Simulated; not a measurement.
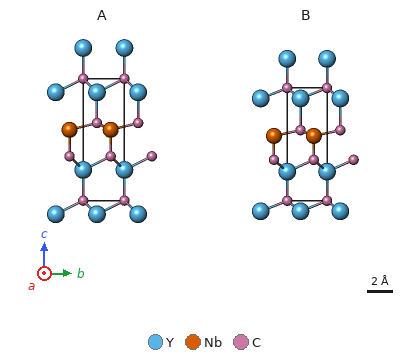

Two geometries of solid Y$_{2}$NbC$_{3}$ (a generated structure, set up in P3m1) (coarse preliminary run), drawn at one scale. One is the start of a relaxation, the other its converged end. The picture is a ball-and-stick view of the cell of the calculation, seen along the a axis.

Computed with DFT PBE, scalar-relativistic, plane waves, PAW. (plane-wave cutoff 420 eV; k-point mesh 6 × 6 × 2; occupations gaussian; smearing width 0.1 eV; no spin polarisation; cell and atoms relaxed; force threshold 0.04 eV/Å; at most 70 steps)

### Which one is relaxed?

Structure B is the relaxed one. The largest move relative to the cell is that of a Y atom, 0.16 Å along +c. By element the largest moves are Y 0.16 Å, C 0.11 Å, Nb 0.06 Å. The drawn cell changes as follows: a = b 3.836 → 3.708 Å (−3.3 %), c 9.833 → 9.097 Å (−7.5 %); the volume changes by −13.5 %. Among the contacts that change: C–Nb 2.134 → 1.928 Å, C–Y 2.473 → 2.302 Å, C–Y 2.473 → 2.343 Å, C–Nb 2.281 → 2.190 Å. Bond angles that change, for instance: Y–C–Y 101.7° → 107.3°, C–Y–C 101.7° → 107.3°, C–Y–C 116.5° → 111.6°. The space group stays P3m1 (No. 156). The energy falls by 1.186 eV per cell of the calculation in 4 accepted moves (5 points after the start). The largest force component goes from 2.5 to 0.025 eV/Å. Pressure: −13.72 GPa at the start and −0.10 GPa at the end. The SCF was repeated once at an unchanged geometry on a basis and grid sized afresh for the cell, which shifted the energy by 7.3 meV per cell of the calculation at most.

Run time: the PBE cell relaxation behind this (6 atoms in its input) took 42 s of wall time on one thread of Arm Neoverse V1, with a peak memory of 0.37 GiB. Launch command: `dft run input.yaml --threads 1 --pin off --max-ram 2560MiB --backend cpu --events-out ev --progress --plain --runs-dir out`. The host was shared, and the program was a development build.
